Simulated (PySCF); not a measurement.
## Electronic structure of C3H8GeN2Si in real space

Input

```
{"job": {"kind": "uv", "xc": "B3LYP", "basis": "def2-SVPD", "nstates": 8, "ntriplets": 3}, "charge": 0, "multiplicity": 1}
C      2.670358     1.167823     1.902367
C      1.844664     0.420392     1.447264
Ge     0.519169    -0.713041     0.658176
C     -1.307506     0.073580     0.680220
N     -1.791909     0.020684    -0.676554
Si    -0.697395    -0.103557    -1.990382
N      0.666205    -0.748715    -1.143274
H      3.395259     1.812878     2.313071
H      0.708743    -2.097428     1.251538
H     -1.257852     1.106125     1.058936
H     -1.986030    -0.472890     1.345746
H     -2.693628     0.452322    -0.799036
H     -0.340486     1.176227    -2.624523
H     -1.231984    -1.079338    -2.941562
H      1.497979    -1.007074    -1.640624
```

Run with:

```sh
OMP_NUM_THREADS=1 python probes_run.py task.json out
```

Geometry: GFN2-xTB.

Theory: B3LYP/def2-SVPD, SCF density, gas phase (PySCF 2.14.0).

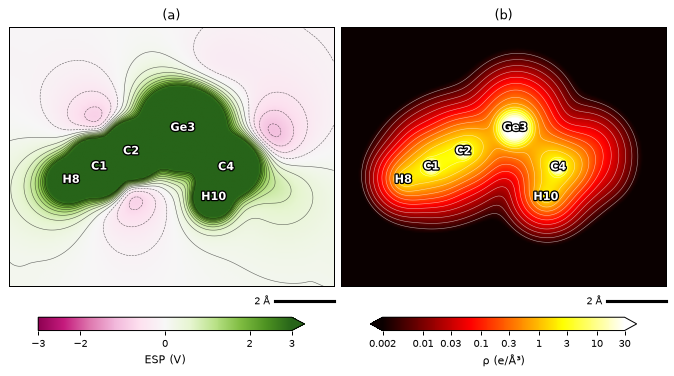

Figure 1. (a) molecular electrostatic potential; (b) total electron density on the plane of atoms C2, Ge3 and C4.

Question: Read the bonding off the picture.

Answer: The section cuts through C, Ge and H sites. C–C (1.20 Å): the density is about 2.8 e/Å³ at the midpoint. C–Ge (1.91 Å): ρ at the midpoint is about 0.89 e/Å³. C–Ge (1.99 Å): the density is about 0.86 e/Å³ at the midpoint. In this plane, outside the dense part of the molecule, the potential is most negative (−1.1 V) near N5, which lies off the plane.

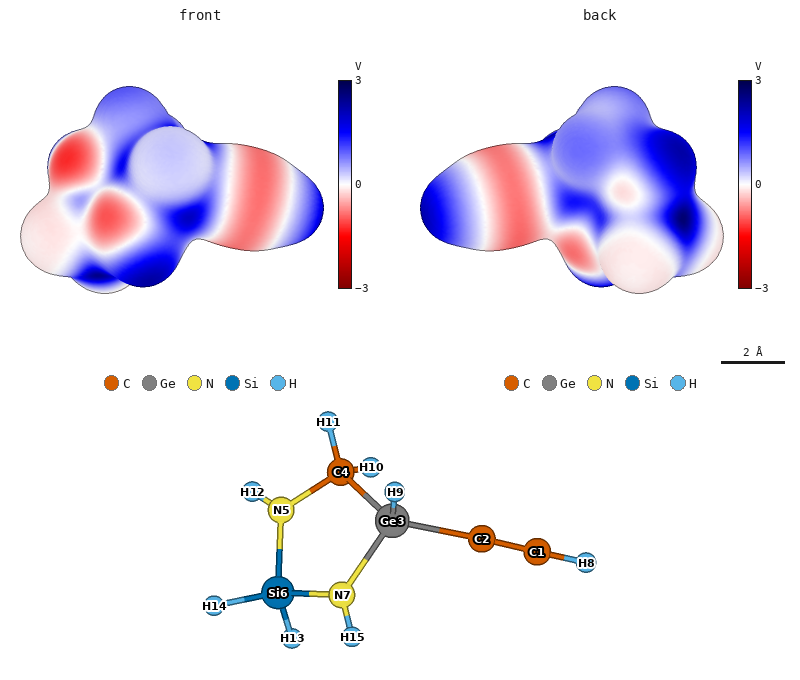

Figure 2. The molecular electrostatic potential painted on the density surface at 0.004 e/bohr³, seen from the front and from behind; red is negative and blue positive. The bare structure is drawn below in the same view.

Question: Where is the surface potential most negative and most positive?

Answer: The most negative region (about −1.2 V) lies over N5, the most positive (about +2.4 V) over Si6. N5 is a likely acceptor of a hydrogen bond.

The TDDFT B3LYP/def2-SVPD run behind this (15 atoms in its input) took 99 s of wall time on one thread of Arm Neoverse N1, with a peak memory of 1 GiB. The host was shared with other jobs.
